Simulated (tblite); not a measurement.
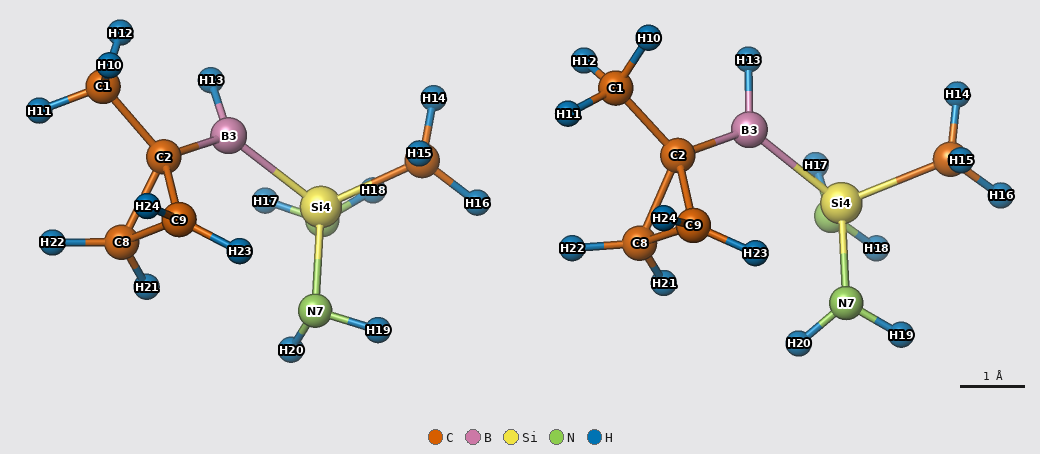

Two geometries of C₅H₁₅BN₂Si, drawn at one scale. One is the start of a relaxation, the other its converged end. A ball-and-stick model, seen at a tilt.

All numbers below come from tblite, GFN2-xTB geometry optimisation, gas phase. 

### Which one is relaxed?

The right one is the relaxed one. An H atom moves most after the best rigid fit: 1.01 Å. Largest moves by element: H 1.01 Å, N 0.22 Å, C 0.20 Å, B 0.11 Å, Si 0.06 Å. Some distances before and after: C–Si 1.838 → 1.923 Å, N–Si 1.805 → 1.755 Å, H–N 1.055 → 1.008 Å, C–H 1.125 → 1.078 Å. Among the angles between lasting bonds that change: Si–N–H 105.1° → 117.8°, Si–N–H 106.2° → 118.2°, C–Si–N 108.0° → 100.9°. Among other motions, torsion angles change about N–Si by about 60°, C–C by about 55°, N–Si by about 25°. After 169 geometry steps the energy has fallen by 0.883 eV. Cost: 3 s on 1 thread of Arm Neoverse N1, with other jobs on the host.
